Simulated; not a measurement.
# Simulated STM of Ir(331), part 2 of 3

Aim: Tersoff-Hamann images and vacuum spectra of Ir(331).

Plane-wave DFT, PBE, built-in PAW (the session's first sound run).

So far, work function, upper face (eV): step 2 (relaxation) 5.08.

## (3) Band densities for the images

This step: plane-wave DFT, PBE, built-in PAW; Tersoff-Hamann images.

In the Tersoff-Hamann model the current follows the density of the states between the Fermi level and the bias, at the tip's place. That density is a faint tail, so the mesh is dense, empty bands are added and converged tightly, and narrow windows give the spectrum.

input.yaml

```yaml
crystal:
  lattice:
    - [2.71529004, 0.0, 0.0]
    - [-1.35764502, 5.91783744, 0.0]
    - [0.0, 0.0, 25.8095641806]
  atoms:
    - { symbol: Ir, position: [0.05263158, 0.10526316, 0.3293352782] }
    - { symbol: Ir, position: [0.736842105, 0.47368421, 0.3634682226] }
    - { symbol: Ir, position: [0.42105263, 0.84210526, 0.3976011669] }
    - { symbol: Ir, position: [0.1080497361, 0.215567016, 0.4308267724] }
    - { symbol: Ir, position: [0.7931296812, 0.5853398584, 0.4664918265] }
    - { symbol: Ir, position: [0.4757574599, 0.9508193112, 0.5004921172] }
    - { symbol: Ir, position: [0.1569166801, 0.31333188, 0.5336578054] }
    - { symbol: Ir, position: [0.8426233424, 0.6846897078, 0.5681008425] }
    - { symbol: Ir, position: [0.5316271405, 0.0621098806, 0.6064485029] }
    - { symbol: Ir, position: [0.2143049545, 0.4272292784, 0.6363363822] }
    - { symbol: Ir, position: [0.8925964781, 0.7841867395, 0.6675695803] }
kpoints:
  mp_grid: { grid: [22, 10, 1] }
hamiltonian:
  xc: pbe
scf:
  occupations: { method: fermi_dirac, width: 0.05 }
  convergence: { dr2_threshold: 1.0e-09 }
  n_extra_bands: 23
efield:
  axis: 3
  dipole_correction: true
  ramp_position: 0.97
  ramp_width: 0.06
output:
  band_densities:
    - { e_range: [-0.05, 0] }
    - { e_range: [-0.4, 0] }
    - { e_range: [-1.2, 0] }
    - { e_range: [0, 0.05] }
    - { e_range: [0, 0.4] }
    - { e_range: [0, 1.2] }
    - { e_range: [-2.0, -1.8] }
    - { e_range: [-1.8, -1.6] }
    - { e_range: [-1.6, -1.4] }
    - { e_range: [-1.4, -1.2] }
    - { e_range: [-1.2, -1.0] }
    - { e_range: [-1.0, -0.8] }
    - { e_range: [-0.8, -0.6] }
    - { e_range: [-0.6, -0.4] }
    - { e_range: [-0.4, -0.2] }
    - { e_range: [-0.2, 0.0] }
    - { e_range: [0.0, 0.2] }
    - { e_range: [0.2, 0.4] }
    - { e_range: [0.4, 0.6] }
    - { e_range: [0.6, 0.8] }
    - { e_range: [0.8, 1.0] }
    - { e_range: [1.0, 1.2] }
    - { e_range: [1.2, 1.4] }
    - { e_range: [1.4, 1.6] }
    - { e_range: [1.6, 1.8] }
    - { e_range: [1.8, 2.0] }
  band_residual_tolerance: 0.0001
  dos: { projected: true, e_range: [-5, 4] }
  write_potential: true
  write_density: true
  volumetric_format: npy
```

Started as:

```
dft run input.yaml --threads 4 --pin off --max-ram 6144MiB --backend cpu --events-out ev --progress --plain --runs-dir out
```

Numbers of over 12 decimals in the logs are rounded to 6 here.

Log:

```text
[...]
Crystal: 11 atoms, lattice volume = 414.725 Å³
Basis set: ecut = 420 eV, 8109 PW (Γ)
Bands: 117, of which v1, the nominal top of the filled ones, is band 94 counted from 1 (93 counted from 0)
Symmetry: 1 space group operations
[...]
k-points: 112 of 220 (time reversal used)
[...]
SCF iter   1: F=—  HF=-131282.907364 eV  |F-HF|=—  |Δ(HF+E_count)|=         —  Δρ=8.18e-3  dr2=2.59e0  ethr=1.77e-3  p=-0.011 e·Å  D=-4.60e-3 V/Å  ΔV_dip=0.12 eV  dr2_dipole=6.88e-1  V_vac-E_F(+/−)=4.87/4.75 eV  ⟨swp⟩=7.6  Hψ=54093  notcnv=0  defer=619
[...]
SCF iter  11: F=-131282.871799 eV  HF=-131282.871799 eV  |F-HF|=1.11e-9  |Δ(HF+E_count)|=   1.22e-9  Δρ=2.51e-7  dr2=3.45e-10  ethr=1.00e-12  p=0.003 e·Å  D=1.12e-3 V/Å  ΔV_dip=-0.03 eV  dr2_dipole=4.29e-13  V_vac-E_F(+/−)=5.07/5.10 eV  ⟨swp⟩=19.5  Hψ=51150  notcnv=0
SCF 1 converged in 11 iterations: F = -131282.871799 eV  dr2 = 3.45e-10
[...]
NSCF: frozen V_eff on 33 k-points
efield: sawtooth ramp at fractional position 0.9700 (kept from the solve that this one continues, or follows in the run), width 0.0600; the density the first Hamiltonian is built on has a dipole p = 0.003 e·Å; the dipole correction subtracts the counter field D = 1.12e-3 V/Å, which shifts the + side's vacuum level by -0.03 eV against the − side's; the planar-averaged density in the ramp window peaks in size at 4.3e-6 e/Å³
WARN: The output density's exchange-correlation potential varies sharply where the density is thin. Do not read a vacuum level from v_tot or v_xc, or from such a field of the output density. On a cell that repeats whose density bears no net charge and no dipole along the vacuum's axis use v_es (v_loc + v_h of the components); under efield.dipole_correction with no amplitude use v_es + v_field, which holds any externa [...]
SCF converged after 11 iterations
Free energy (F): -131282.871799 eV
[...]
Internal energy: -131282.762023 eV  (E = F + TS)
E sigma→0 (E₀):  -131282.816911 eV
Entropy (-TS):   -0.109776 eV (-9.980 meV/atom)
Fermi energy:    6.466877 eV
Dipole field:    D = 0.001118 V/Å  (p = 0.002563 e·Å, saw-weighted, corrected)
Work function:   Φ+ = 5.0715 eV   Φ− = 5.1004 eV
[...]
--- Band table (eV; the first three rows and the last of 112) ---
  k-point 0: bands = [... 90 lower, 5.5941, 5.9085, 6.0443, 6.0744, 6.2325, 6.6117, 6.7207, 6.8875, ... 19 higher]
  k-point 1: bands = [... 90 lower, 5.6843, 5.8981, 5.9191, 6.2221, 6.2326, 6.6120, 6.6681, 6.8724, ... 19 higher]
  k-point 2: bands = [... 90 lower, 5.6151, 5.9499, 5.9798, 6.0795, 6.3572, 6.4538, 6.5861, 6.7620, ... 19 higher]
  k-point 111: bands = [... 90 lower, 7.0922, 7.2117, 7.3412, 7.3589, 7.4580, 7.5147, 7.5631, 7.6623, ... 19 higher]
--- Band densities, each state counted as filled ---
  window                                       electrons  max residual (eV)  cut levels
  e_range: [-0.05, 0]                           0.690909             3.6e-6           0
  e_range: [-0.4, 0]                            5.427273             3.6e-6           0
  e_range: [-1.2, 0]                           15.645455             3.6e-6           0
  e_range: [0, 0.05]                            0.709091             5.2e-6           0
  e_range: [0, 0.4]                             5.463636             2.7e-5           0
  e_range: [0, 1.2]                            17.272727             3.5e-5           0
  e_range: [-2, -1.8]                           2.727273             2.7e-6           0
  e_range: [-1.8, -1.6]                         2.745455             2.6e-6           0
  e_range: [-1.6, -1.4]                         2.636364             2.6e-6           0
  e_range: [-1.4, -1.2]                         2.681818             2.5e-6           0
  e_range: [-1.2, -1]                           2.609091             2.5e-6           0
  e_range: [-1, -0.8]                           2.827273             2.6e-6           0
  e_range: [-0.8, -0.6]                         2.200000             2.7e-6           0
  e_range: [-0.6, -0.4]                         2.581818             2.7e-6           0
  e_range: [-0.4, -0.2]                         2.827273             2.7e-6           0
  e_range: [-0.2, 0]                            2.600000             3.6e-6           0
  e_range: [0, 0.2]                             2.481818             1.7e-5           0
  e_range: [0.2, 0.4]                           2.981818             2.7e-5           0
  e_range: [0.4, 0.6]                           2.781818             3.5e-5           0
  e_range: [0.6, 0.8]                           3.927273             3.4e-5           0
  e_range: [0.8, 1]                             2.854545             3.4e-5           0
  e_range: [1, 1.2]                             2.245455             3.2e-5           0
  e_range: [1.2, 1.4]                           1.872727             3.3e-5           0
  e_range: [1.4, 1.6]                           0.718182             2.4e-5           0
  e_range: [1.6, 1.8]                           0.690909             3.0e-5           0
  e_range: [1.8, 2]                             0.627273             3.5e-5           0
```

Elapsed: 4 min, on 4 threads of Intel Xeon Platinum 8488C (Sapphire Rapids), shared host; peak memory 5.2 GiB.

Numbers from this step:

```
energy at zero smearing        : -131282.8169 eV
work function, upper face      : 5.071 eV
work function, lower face      : 5.100 eV
dipole along the normal        : 0.002563 e·Å
decay constant at -0.05 V      : 1.235 Å⁻¹
decay constant at -0.4 V       : 1.253 Å⁻¹
decay constant at -1.2 V       : 1.284 Å⁻¹
decay constant at +0.05 V      : 1.190 Å⁻¹
decay constant at +0.4 V       : 1.158 Å⁻¹
decay constant at +1.2 V       : 1.151 Å⁻¹
step between the vacuum levels : -0.02887 eV
```

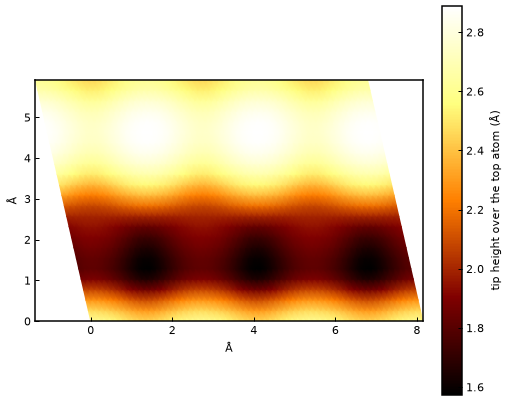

Tip height over the top atom over a1 and a2. Constant current at the density 1.328e-03 e/Å^3, sample bias +1.2 V. The cell is repeated, with its origin at the lower left corner.

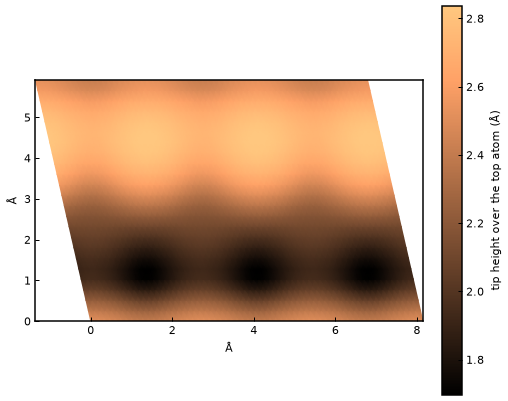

Tip height over the top atom over a1 and a2. Constant current at the density 3.129e-04 e/Å^3, sample bias -0.4 V. The cell is repeated, with its origin at the lower left corner.

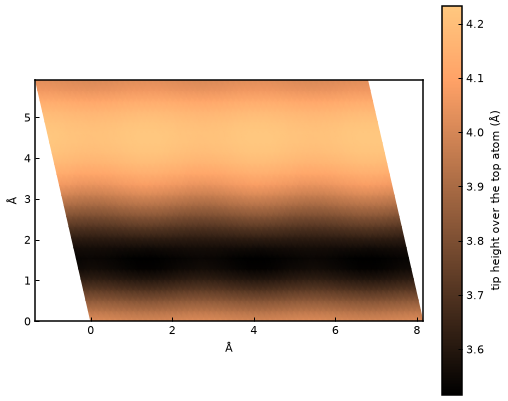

Tip height over the top atom over a1 and a2. Constant current at the density 7.519e-06 e/Å^3, sample bias -0.4 V. The cell is repeated, with its origin at the lower left corner.

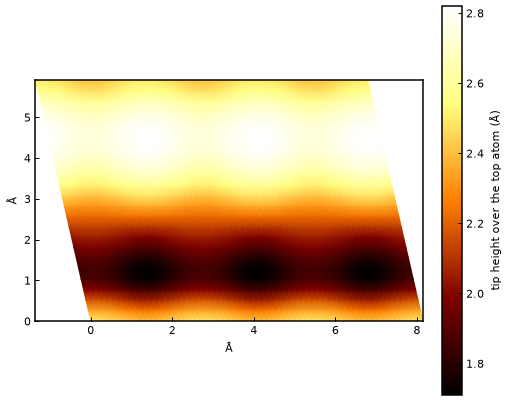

Tip height over the top atom over a1 and a2. Constant current at the density 8.609e-04 e/Å^3, sample bias -1.2 V. The cell is repeated, with its origin at the lower left corner.

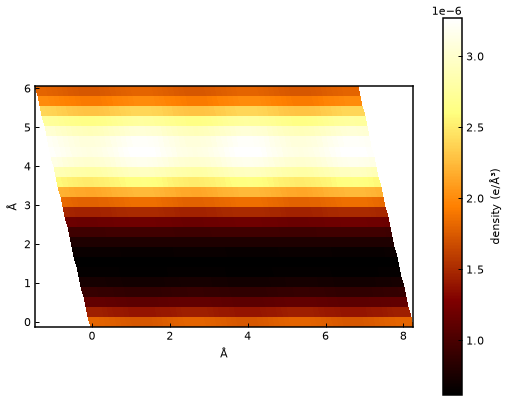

Density over a1 and a2. Constant height 4 Å over the top atom, sample bias +0.05 V. The cell is repeated, with its origin at the lower left corner.

The local density of states 4 A over the top atom by energy, zero at the Fermi level; values in e/(Å³ eV):

```tsv
energy (eV)	mean over the cell	over Ir (atom 11)
-1.90	6.6e-6	1.0e-5
-1.70	5.0e-6	7.5e-6
-1.50	5.7e-6	8.3e-6
-1.30	8.9e-6	1.3e-5
-1.10	9.2e-6	1.4e-5
-0.90	1.4e-5	2.4e-5
-0.70	1.3e-5	2.3e-5
-0.50	2.2e-5	4.1e-5
-0.30	2.3e-5	4.2e-5
-0.10	1.5e-5	2.7e-5
-0.03	2.1e-5	3.9e-5
0.03	3.6e-5	6.5e-5
0.10	2.7e-5	4.7e-5
0.30	6.1e-5	1.2e-4
0.50	3.8e-5	6.7e-5
0.70	4.6e-5	8.9e-5
0.90	2.9e-5	5.3e-5
1.10	2.3e-5	4.2e-5
1.30	2.7e-5	4.8e-5
1.50	4.3e-5	8.0e-5
1.70	1.0e-4	1.8e-4
1.90	1.0e-4	1.5e-4
```

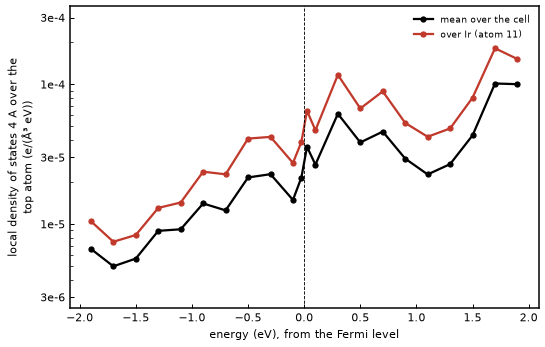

Local density of states 4 A over the top atom, plotted against energy.

States from 0 to 1.2 eV. Planar mean of the window's density against height over the top atom:

```tsv
height over the top atom (Å)	planar mean of the window's density (e/Å³)
1.50	0.0114
1.75	0.00679
2.00	0.00396
2.25	0.00230
2.50	0.00133
2.75	7.6e-4
3.00	4.4e-4
3.25	2.5e-4
3.50	1.4e-4
3.75	8.0e-5
4.00	4.5e-5
4.25	2.5e-5
4.50	1.4e-5
4.75	7.9e-6
5.00	4.4e-6
5.25	2.5e-6
5.50	1.4e-6
5.75	7.7e-7
6.00	4.3e-7
6.25	2.4e-7
6.50	1.3e-7
6.75	7.5e-8
7.00	4.2e-8
```

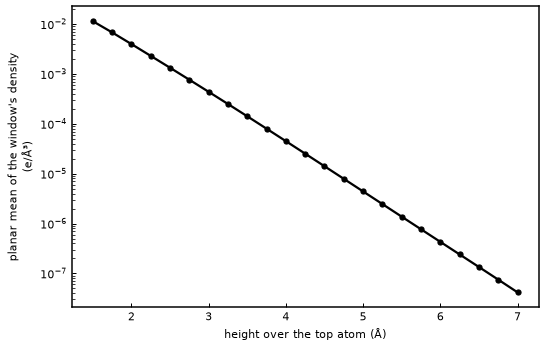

Planar mean of the window's density against height over the top atom.

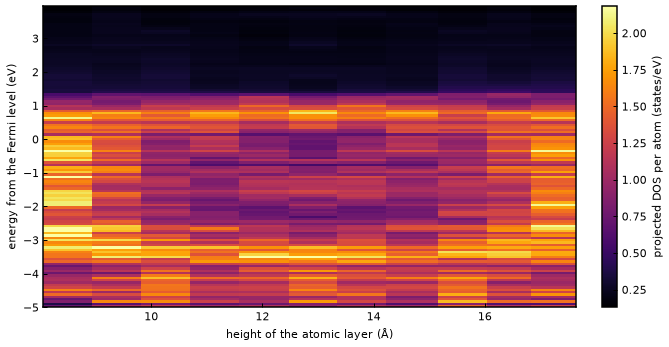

Projected DOS per atom over height of the atomic layer and energy from the Fermi level. Layers: Ir Ir Ir Ir Ir Ir Ir Ir Ir Ir Ir from below.

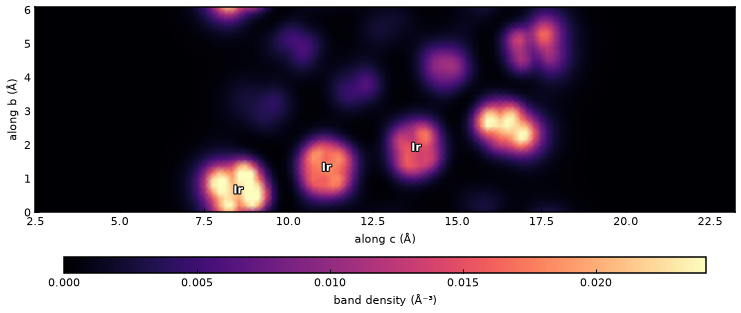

Band density in the cb plane at fractional x = 0.108, with atoms of Ir within 0.2 Å of it. The far vacuum is left out of the map.

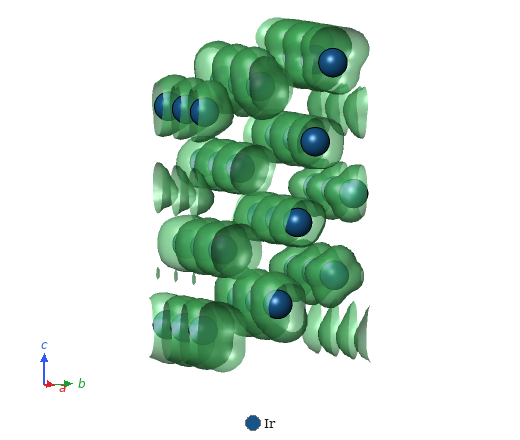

Surface of band density = 0.005 Å⁻³, which holds about 70 % of the integral of its size. 3×1×1 cells are drawn.

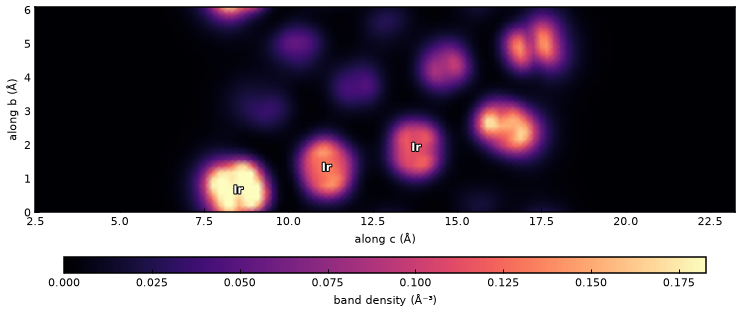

Band density in the cb plane at fractional x = 0.108, with atoms of Ir within 0.2 Å of it. The far vacuum is left out of the map.

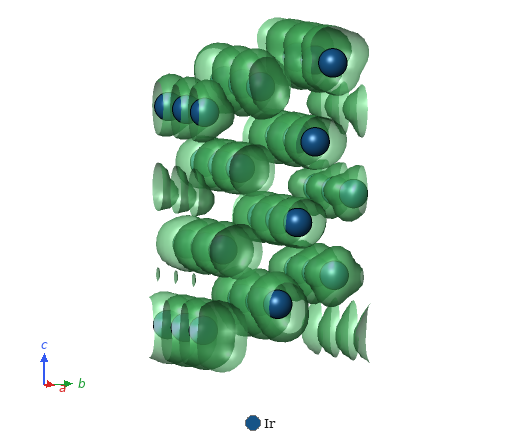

Surface of band density = 0.037 Å⁻³, which holds about 70 % of the integral of its size. 3×1×1 cells are drawn.

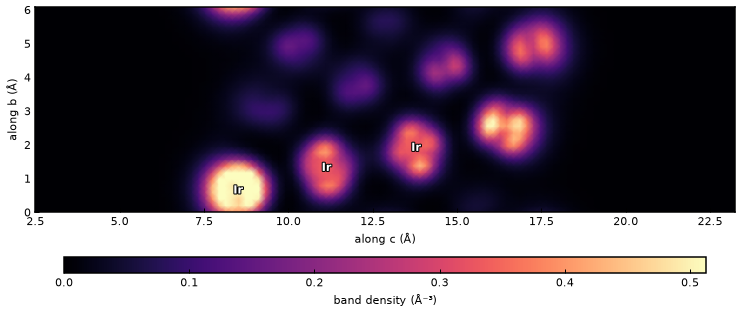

Band density in the cb plane at fractional x = 0.108, with atoms of Ir within 0.2 Å of it. The far vacuum is left out of the map.

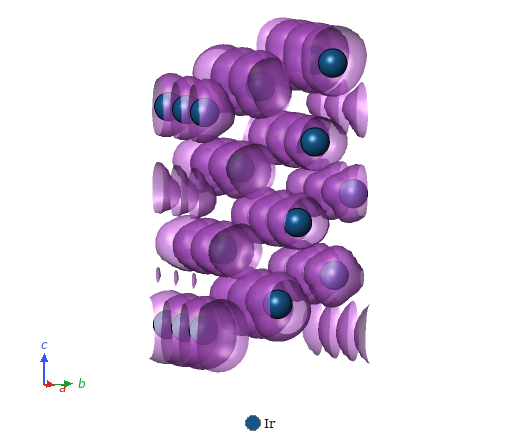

Surface of band density = 0.098 Å⁻³, which holds about 70 % of the integral of its size. 3×1×1 cells are drawn.

By hand: a state at energy E under a flat barrier decays with κ = 0.512 √(barrier in eV) Å⁻¹. For the window at +0.05 V the mean barrier is 5.07 − (+0.03) = 5.05 eV, so κ = 1.15 Å⁻¹ for states at the zone centre; the fit gives 1.19 Å⁻¹. It is larger, as for states with momentum along the surface, which decay faster.

Over the biases and setpoints the corrugation runs from 0.66 to 1.3 Å.

(Part 2 of 3 ends here.)

[Logs are printed without paths, hosts, clocks, repeated set-up lines and the standing remarks that a program may print on its own settings, such as how far it seeks lower states.]

[Hosts, paths, dates, database ids (printed as entryN), source tags and the programs' standing remarks are cut or masked in the printed files.]
